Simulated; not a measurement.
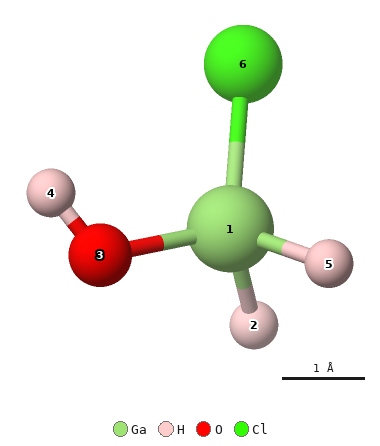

The input geometry (ball-and-stick view, seen at a tilt; atoms are numbered from 1 in the order of the input). Sticks mark near contacts.

Nudged elastic band, with input and output: GaH₃ClO

- system: GaH₃ClO, multiplicity 2
- method: UKS PBE/def2-SVP

It belongs to a series of runs on one base structure; here: band between the two ends. Figures and captions count atoms from 1; the log counts them from 0 in places.

**Input file**
```yaml
crystal:
  periodic: [false, false, false]
  atoms:
    - { symbol: Ga, position_ang: [-0.022572, -0.216675, 0.559404] }
    - { symbol: H, position_ang: [-0.652669, -1.704095, 0.791971] }
    - { symbol: O, position_ang: [1.356014, -0.331593, -0.643267] }
    - { symbol: H, position_ang: [2.181695, 0.089818, -0.330224] }
    - { symbol: H, position_ang: [-1.342698, 0.373515, -0.196298] }
    - { symbol: Cl, position_ang: [0.520732, 0.837131, 2.398515] }
magnetization:
  spin_polarized: true
  initial_magnetization: 1
basis:
  gaussian: { orbitals: def2-SVP }
hamiltonian:
  xc: pbe
neb:
  order_check: false
  images: 9
  f_tol: 0.05
  max_iterations: 60
  spring: 0.5
  final_atoms:
    - { symbol: Ga, position_ang: [-0.11393461, -0.35998484, -0.18705879] }
    - { symbol: H, position_ang: [-0.10965359, -0.86553163, 2.04763236] }
    - { symbol: O, position_ang: [1.44340456, 0.13711111, -0.96836944] }
    - { symbol: H, position_ang: [2.23290792, -0.34478748, -0.65993256] }
    - { symbol: H, position_ang: [-1.39936025, 0.4600815, -0.69222759] }
    - { symbol: Cl, position_ang: [-0.01286203, 0.02121234, 3.04005702] }
  initial_path:
    images:
      - { positions_ang: [[-0.022572, -0.216675, 0.559404], [-0.652669, -1.704095, 0.791971], [1.356014, -0.331593, -0.643267], [2.181695, 0.089818, -0.330224], [-1.342698, 0.373515, -0.196298], [0.520732, 0.837131, 2.398515]] }
      - { positions_ang: [[-0.02026799, -0.18268281, 0.4463681], [-0.53287635, -1.38139921, 0.99621577], [1.39262661, -0.22020219, -0.68628676], [2.14393785, -0.06045549, -0.46900271], [-1.34093489, 0.24931585, -0.32245542], [0.39801678, 0.64352485, 2.61526202]] }
      - { positions_ang: [[-0.01796399, -0.14869063, 0.33333219], [-0.4130837, -1.05870342, 1.20046055], [1.42923921, -0.10881137, -0.72930653], [2.1061807, -0.21072899, -0.60778142], [-1.33917178, 0.1251167, -0.44861283], [0.27530156, 0.44991871, 2.83200904]] }
      - { positions_ang: [[-0.01565998, -0.11469844, 0.22029629], [-0.29329105, -0.73600763, 1.40470532], [1.46585182, 0.00257944, -0.77232629], [2.06842355, -0.36100248, -0.74656013], [-1.33740868, 0.00091755, -0.57477025], [0.15258634, 0.25631256, 3.04875607]] }
      - { positions_ang: [[-0.01335598, -0.08070625, 0.10726038], [-0.1734984, -0.41331184, 1.60895009], [1.50246442, 0.11397026, -0.81534606], [2.0306664, -0.51127597, -0.88533883], [-1.33564557, -0.1232816, -0.70092767], [0.02987112, 0.06270641, 3.26550309]] }
      - { positions_ang: [[-0.01105197, -0.04671407, -0.00577552], [-0.05370575, -0.09061605, 1.81319486], [1.53907703, 0.22536107, -0.85836582], [1.99290925, -0.66154947, -1.02411754], [-1.33388246, -0.24748075, -0.82708509], [-0.0928441, -0.13089974, 3.48225011]] }
      - { positions_ang: [[-0.0316285, -0.10936822, -0.04203218], [-0.06489532, -0.24559917, 1.86008236], [1.51994253, 0.20771108, -0.88036655], [2.04090899, -0.59819707, -0.95128055], [-1.34697802, -0.1059683, -0.80011359], [-0.07684769, -0.10047732, 3.39381149]] }
      - { positions_ang: [[-0.05220503, -0.17202238, -0.07828883], [-0.07608488, -0.40058228, 1.90696986], [1.50080804, 0.19006109, -0.90236727], [2.08890872, -0.53484467, -0.87844355], [-1.36007357, 0.03554415, -0.77314209], [-0.06085127, -0.0700549, 3.30537287]] }
      - { positions_ang: [[-0.07278155, -0.23467653, -0.11454548], [-0.08727445, -0.5555654, 1.95385736], [1.48167355, 0.1724111, -0.92436799], [2.13690845, -0.47149228, -0.80560656], [-1.37316913, 0.1770566, -0.74617059], [-0.04485486, -0.03963249, 3.21693426]] }
      - { positions_ang: [[-0.09335808, -0.29733068, -0.15080214], [-0.09846402, -0.71054852, 2.00074486], [1.46253905, 0.1547611, -0.94636872], [2.18490818, -0.40813988, -0.73276956], [-1.38626469, 0.31856905, -0.71919909], [-0.02885845, -0.00921007, 3.12849564]] }
      - { positions_ang: [[-0.11393461, -0.35998484, -0.18705879], [-0.10965359, -0.86553163, 2.04763236], [1.44340456, 0.13711111, -0.96836944], [2.23290792, -0.34478748, -0.65993256], [-1.39936025, 0.4600815, -0.69222759], [-0.01286203, 0.02121234, 3.04005702]] }
```

Run on 2 threads of Intel Xeon (Sapphire Rapids), 32 GiB of memory available, shared host.

Command:
```bash
dft run input.yaml --threads 2 --pin off --max-ram 3072MiB --backend cpu --events-out ev --progress --plain --runs-dir out
```

**Output**
```
Engine: dft, x86_64-unknown-linux-gnu
Functional definition: PBE
  parameter kappa = 0.804
  parameter beta = 0.06672455060314922
  exchange = pbe_x(kappa = kappa, mu = beta*pi^2/3)
  correlation = pbe_c(beta = beta)
867 factors; their error is unknown
mean field evaluation 1: about -66960.5081 eV, gradient 4.7e1 eV
mean field evaluation 2: about -66847.7581 eV, gradient 1.4e2 eV
mean field evaluation 4: about -66962.4649 eV, gradient 3.3e1 eV
mean field evaluation 8: about -66968.8272 eV, gradient 3.0e-1 eV
mean field evaluation 16: about -66968.7939 eV, gradient 1.8e-3 eV
mean field evaluation 32: about -66966.4383 eV, gradient 3.3e0 eV
mean field -66968.79394755 eV, -2461.0577844937 hartree, gradient 7.9e-5 eV, S^2 0.755749; 3 other end points of the search recorded, 0 dependent functions left out
the calculation of the forces begins
reference -66968.79398477 eV, -2461.0577858615 hartree; 30, 29 occupied and 49, 50 virtual orbitals, 867 factors
867 factors; their error is unknown
mean field -66968.51955803 eV, -2461.0477008647 hartree, gradient 3.8e-5 eV, S^2 0.752109; 0 other end points of the search recorded, 0 dependent functions left out
[... from here on the field's lines of each further geometry are left out, up to the last ...]
NEB iter   1: max|band force component| = 3.942e1 eV/Å  barrier→ = 5.4547 eV  barrier← = 5.1803 eV  Δτ_max = 0.2000 Å  (542 SCF iters)
NEB iter   2: max|band force component| = 2.350e0 eV/Å  barrier→ = 0.8981 eV  barrier← = 0.6237 eV  Δτ_max = 0.1983 Å  (294 SCF iters)
NEB iter   3: max|band force component| = 1.284e0 eV/Å  barrier→ = 0.5971 eV  barrier← = 0.3227 eV  Δτ_max = 0.2000 Å  (291 SCF iters)
NEB iter   4: max|band force component| = 1.599e0 eV/Å  barrier→ = 0.4336 eV  barrier← = 0.1592 eV  Δτ_max = 0.1000 Å  (283 SCF iters)
NEB iter   5: max|band force component| = 1.080e0 eV/Å  barrier→ = 0.3808 eV  barrier← = 0.1064 eV  Δτ_max = 0.1028 Å  (278 SCF iters)
NEB iter   6: max|band force component| = 5.765e-1 eV/Å  barrier→ = 0.3448 eV  barrier← = 0.0704 eV  Δτ_max = 0.1021 Å  (278 SCF iters)
NEB iter   7: max|band force component| = 1.147e0 eV/Å  barrier→ = 0.3531 eV  barrier← = 0.0787 eV  Δτ_max = 0.0504 Å  (274 SCF iters)
NEB iter   8: max|band force component| = 2.018e-1 eV/Å  barrier→ = 0.3575 eV  barrier← = 0.0831 eV  CI = image 4  Δτ_max = 0.1021 Å  (261 SCF iters)
NEB iter   9: max|band force component| = 2.185e-1 eV/Å  barrier→ = 0.3639 eV  barrier← = 0.0895 eV  CI = image 4  Δτ_max = 0.1010 Å  (255 SCF iters)
NEB iter  10: max|band force component| = 3.830e-1 eV/Å  barrier→ = 0.4012 eV  barrier← = 0.1268 eV  CI = image 4  Δτ_max = 0.0503 Å  (260 SCF iters)
NEB iter  11: max|band force component| = 1.875e-1 eV/Å  barrier→ = 0.3999 eV  barrier← = 0.1255 eV  CI = image 4  Δτ_max = 0.1002 Å  (260 SCF iters)
NEB iter  12: max|band force component| = 5.008e-1 eV/Å  barrier→ = 0.3996 eV  barrier← = 0.1253 eV  CI = image 4  Δτ_max = 0.0499 Å  (263 SCF iters)
NEB iter  13: max|band force component| = 2.431e-1 eV/Å  barrier→ = 0.3983 eV  barrier← = 0.1239 eV  CI = image 4  Δτ_max = 0.0503 Å  (253 SCF iters)
NEB iter  14: max|band force component| = 6.818e-2 eV/Å  barrier→ = 0.3982 eV  barrier← = 0.1238 eV  CI = image 4  Δτ_max = 0.0725 Å  (238 SCF iters)
NEB iter  15: max|band force component| = 1.260e-1 eV/Å  barrier→ = 0.3982 eV  barrier← = 0.1238 eV  CI = image 4  Δτ_max = 0.0163 Å  (227 SCF iters)
the calculation of the forces begins
reference -66968.51790356 eV, -2461.0476400641 hartree; 30, 29 occupied and 49, 50 virtual orbitals, 867 factors
867 factors; their error is unknown
mean field evaluation 1248: about -66847.5341 eV, gradient 1.4e2 eV
mean field -66968.39576352 eV, -2461.0431515005 hartree, gradient 7.5e-5 eV, S^2 0.751201; 1 other end points of the search recorded, 0 dependent functions left out
the calculation of the forces begins
reference -66968.39580032 eV, -2461.0431528529 hartree; 30, 29 occupied and 49, 50 virtual orbitals, 867 factors
NEB iter  16: max|band force component| = 3.343e-2 eV/Å  barrier→ = 0.3982 eV  barrier← = 0.1238 eV  CI = image 4  Δτ_max = 0.0000 Å  (578 SCF iters)
```

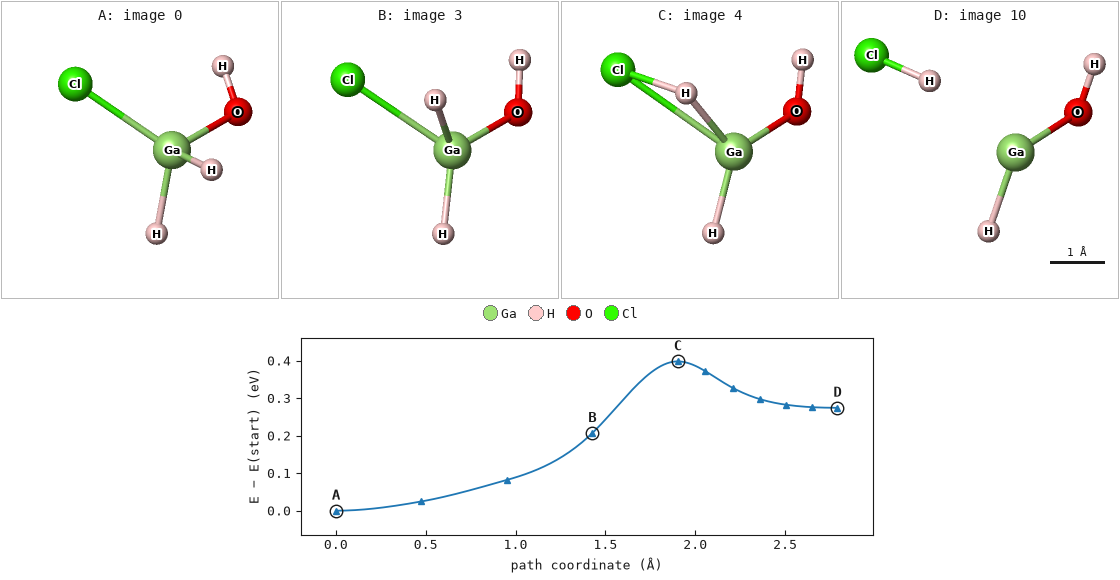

Images of the last band (counted from 0; ball-and-stick, seen at a tilt) above the energy along the path; the line is a cubic interpolation that uses the forces. The highest image is number 4, 0.398 eV above the start and 0.124 eV above the end (the climbing image); the end lies 0.274 eV above the start. The path is 2.79 Å long. The band converged in 16 iterations.

```
Total energy: -66968.39580032 eV, -2461.0431528529 hartree
Atom 0 at    -0.146442    -0.300687     0.047724 Å, force    -0.000890    -0.002120     0.000083 eV/Å
Atom 1 at    -0.015386    -0.936045     1.712988 Å, force    -0.000495     0.001156    -0.000158 eV/Å
Atom 2 at     1.382158    -0.021364    -0.863316 Å, force    -0.001404     0.000830    -0.000282 eV/Å
Atom 3 at     2.190857    -0.284296    -0.386534 Å, force     0.001932    -0.000104    -0.000021 eV/Å
Atom 4 at    -1.507734     0.225630    -0.535134 Å, force     0.000246     0.000454    -0.000870 eV/Å
Atom 5 at     0.137049     0.364863     2.604373 Å, force     0.000610    -0.000217     0.001249 eV/Å
Dipole moment:     0.072338    -0.254747     0.007297 e Å
this run last wrote the band of iteration 16 to [file]
```

**The last band as extended XYZ (Å, eV, eV/Å)**
```
6
Properties=species:S:1:pos:R:3:forces:R:3 image=0 energy=-66968.79395
Ga   -0.0226   -0.2167    0.5594   -0.0006  -0.0001   0.0020
H    -0.6527   -1.7041    0.7920   -0.0063  -0.0065   0.0060
O     1.3560   -0.3316   -0.6433    0.0267   0.0010  -0.0157
H     2.1817    0.0898   -0.3302   -0.0073  -0.0021   0.0001
H    -1.3427    0.3735   -0.1963   -0.0108   0.0049   0.0006
Cl    0.5207    0.8371    2.3985   -0.0017   0.0028   0.0070
6
Properties=species:S:1:pos:R:3:forces:R:3 image=1 energy=-66968.76934
Ga   -0.1058   -0.0626    0.4466    0.0031  -0.0094   0.0251
H    -0.3712   -1.6546    0.9253   -0.0293  -0.0310  -0.0549
O     1.3246   -0.2629   -0.6913   -0.0018  -0.0200   0.0144
H     2.1885   -0.1209   -0.2548    0.0027   0.0226   0.0066
H    -1.4458    0.3968   -0.2615    0.0042  -0.0071   0.0161
Cl    0.4502    0.7523    2.4158    0.0211   0.0449  -0.0073
6
Properties=species:S:1:pos:R:3:forces:R:3 image=2 energy=-66968.71204
Ga   -0.1245   -0.0319    0.3166    0.0008   0.0166   0.0325
H    -0.1976   -1.4882    1.2419   -0.0239  -0.0657  -0.0690
O     1.3350   -0.1869   -0.7566   -0.0065  -0.0341   0.0169
H     2.1845   -0.2106   -0.2763    0.0002   0.0293   0.0248
H    -1.4770    0.3537   -0.3689   -0.0013  -0.0047   0.0191
Cl    0.3200    0.6120    2.4233    0.0307   0.0586  -0.0244
6
Properties=species:S:1:pos:R:3:forces:R:3 image=3 energy=-66968.58709
Ga   -0.1277   -0.1167    0.2059    0.0223   0.1610   0.1630
H    -0.0767   -1.2323    1.5249   -0.0450  -0.2765  -0.1708
O     1.3549   -0.0858   -0.8184   -0.0278  -0.0686   0.0437
H     2.1897   -0.2763   -0.3534    0.0083   0.0359   0.0441
H    -1.4900    0.2651   -0.4565    0.0101  -0.0340   0.0607
Cl    0.1903    0.4941    2.4776    0.0322   0.1823  -0.1407
6
Properties=species:S:1:pos:R:3:forces:R:3 image=4 energy=-66968.39576
Ga   -0.1464   -0.3007    0.0477   -0.0009  -0.0021   0.0001
H    -0.0154   -0.9360    1.7130   -0.0005   0.0012  -0.0002
O     1.3822   -0.0214   -0.8633   -0.0014   0.0008  -0.0003
H     2.1909   -0.2843   -0.3865    0.0019  -0.0001   0.0000
H    -1.5077    0.2256   -0.5351    0.0002   0.0005  -0.0009
Cl    0.1370    0.3649    2.6044    0.0006  -0.0002   0.0012
6
Properties=species:S:1:pos:R:3:forces:R:3 image=5 energy=-66968.42187
Ga   -0.1499   -0.3751   -0.0127   -0.0100  -0.1152  -0.1275
H     0.0032   -0.8466    1.8009    0.0122   0.1288   0.1358
O     1.3890   -0.0036   -0.8796    0.0045   0.0486  -0.0191
H     2.1902   -0.2786   -0.3966    0.0037  -0.0148  -0.0261
H    -1.5163    0.1957   -0.5645   -0.0054   0.0350  -0.0405
Cl    0.1242    0.3564    2.6327   -0.0049  -0.0824   0.0774
6
Properties=species:S:1:pos:R:3:forces:R:3 image=6 energy=-66968.46647
Ga   -0.1537   -0.4138   -0.0848   -0.0130  -0.0918  -0.1311
H    -0.0074   -0.8243    1.8675    0.0049   0.0595   0.1240
O     1.4035    0.0420   -0.8857   -0.0068   0.0432  -0.0007
H     2.1885   -0.2964   -0.4155    0.0113  -0.0121  -0.0553
H    -1.5040    0.2532   -0.5982    0.0091   0.0306  -0.0535
Cl    0.1136    0.2874    2.6968   -0.0056  -0.0293   0.1167
6
Properties=species:S:1:pos:R:3:forces:R:3 image=7 energy=-66968.49629
Ga   -0.1567   -0.4257   -0.1409   -0.0082  -0.0333  -0.0607
H    -0.0297   -0.8276    1.9315   -0.0053  -0.0041   0.0603
O     1.4142    0.0802   -0.8868   -0.0166   0.0296  -0.0128
H     2.1934   -0.3220   -0.4601    0.0232  -0.0135  -0.0427
H    -1.4789    0.3193   -0.6440    0.0137   0.0113  -0.0415
Cl    0.0983    0.2240    2.7803   -0.0069   0.0100   0.0975
6
Properties=species:S:1:pos:R:3:forces:R:3 image=8 energy=-66968.51140
Ga   -0.1550   -0.4212   -0.1815    0.0184   0.0131  -0.0032
H    -0.0527   -0.8421    1.9912   -0.0009   0.0328   0.0593
O     1.4222    0.1114   -0.8991   -0.0107  -0.0087   0.0028
H     2.2003   -0.3388   -0.5202    0.0023   0.0037  -0.0387
H    -1.4542    0.3737   -0.6817    0.0060  -0.0013  -0.0268
Cl    0.0799    0.1651    2.8714   -0.0151  -0.0396   0.0066
6
Properties=species:S:1:pos:R:3:forces:R:3 image=9 energy=-66968.51787
Ga   -0.1437   -0.3881   -0.1845    0.0036   0.0024  -0.0075
H    -0.0792   -0.8518    2.0251   -0.0052  -0.0119   0.0043
O     1.4284    0.1225   -0.9259    0.0164   0.0015  -0.0124
H     2.2153   -0.3458   -0.5901   -0.0147   0.0018  -0.0098
H    -1.4273    0.4212   -0.7097    0.0047  -0.0032  -0.0015
Cl    0.0471    0.0900    2.9651   -0.0048   0.0094   0.0269
6
Properties=species:S:1:pos:R:3:forces:R:3 image=10 energy=-66968.51956
Ga   -0.1139   -0.3600   -0.1871   -0.0008   0.0027  -0.0012
H    -0.1097   -0.8655    2.0476    0.0032   0.0030   0.0068
O     1.4434    0.1371   -0.9684   -0.0020   0.0023  -0.0007
H     2.2329   -0.3448   -0.6599    0.0051  -0.0039   0.0011
H    -1.3994    0.4601   -0.6922   -0.0035   0.0000  -0.0007
Cl   -0.0129    0.0212    3.0401   -0.0019  -0.0041  -0.0053
```

**Results in brief**

| quantity | value |
| --- | --- |
| outcome | converged |
| barrier, forward | 0.398 eV |
| barrier, backward | 0.124 eV |
| wall time | 2.5 min (CPU time 4.7 min) |
| peak memory | 0.19 GiB |

The order of the saddle point was not checked.
